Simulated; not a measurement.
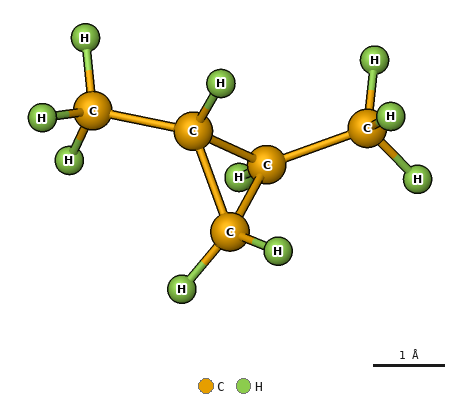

Starting structure of C$_{5}$H$_{10}$. Style: ball-and-stick. Shown at a tilt.

The start comes from PBE-D4/def2-SVP.

The calculation used an electronic-structure code, RKS PBE0-D4/def2-TZVP.

The input:
```yaml
crystal:
  periodic: [false, false, false]
  atoms:
    - {symbol: C, position_ang: [-1.012723, -1.694096, 0.430078]}
    - {symbol: C, position_ang: [-0.003320, -0.570137, 0.504402]}
    - {symbol: C, position_ang: [1.088274, -0.435940, -0.536940]}
    - {symbol: C, position_ang: [-0.035761, 0.577668, -0.482090]}
    - {symbol: C, position_ang: [0.222315, 1.999977, -0.036872]}
    - {symbol: H, position_ang: [-1.954310, -1.431803, 0.956910]}
    - {symbol: H, position_ang: [-0.621238, -2.627465, 0.886895]}
    - {symbol: H, position_ang: [-1.274498, -1.925831, -0.623275]}
    - {symbol: H, position_ang: [0.293225, -0.288648, 1.531110]}
    - {symbol: H, position_ang: [2.089195, -0.113722, -0.206601]}
    - {symbol: H, position_ang: [1.100118, -1.160086, -1.367822]}
    - {symbol: H, position_ang: [-0.793463, 0.478986, -1.280484]}
    - {symbol: H, position_ang: [-0.699774, 2.476940, 0.357152]}
    - {symbol: H, position_ang: [0.595392, 2.629558, -0.872083]}
    - {symbol: H, position_ang: [0.984770, 2.033898, 0.768919]}
basis:
  gaussian: {orbitals: def2-TZVP}
hamiltonian: {xc: pbe0, dispersion: d4}
relax: {f_tol: 0.005, max_steps: 150}
```

Run as
```bash
dft run in.yaml --threads 4 --pin off --events-out ev --progress --plain --max-ram 10444MiB
```

Where does the relaxation end?

The largest moves after the best rigid fit, 0.037 Å, are those of H7, H10, H11, H14 and H15. Largest moves by element: H 0.037 Å, C 0.020 Å. Among the contacts that change: C3–H10 1.102 → 1.084 Å, C1–H6 1.110 → 1.094 Å, C1–C2 1.513 → 1.501 Å. Over 4 geometry steps the energy falls by 6.28 kJ/mol. Largest force component: 0.56 eV/Å at the start, 0.0016 eV/Å at the end. Cost: 32 s on 4 threads of Arm Neoverse N1, with other jobs on the host.

Final geometry:

```xyz
15

C    -1.0008   -1.6803    0.4229
C    -0.0072   -0.5580    0.5053
C     1.0724   -0.4295   -0.5290
C    -0.0450    0.5708   -0.4771
C     0.2246    1.9804   -0.0366
H    -1.9331   -1.4275    0.9359
H    -0.6082   -2.5964    0.8733
H    -1.2461   -1.9041   -0.6190
H     0.2813   -0.2772    1.5149
H     2.0554   -0.1014   -0.2107
H     1.0815   -1.1513   -1.3378
H    -0.7930    0.4724   -1.2593
H    -0.6780    2.4558    0.3577
H     0.5930    2.5945   -0.8633
H     0.9816    2.0012    0.7523
```
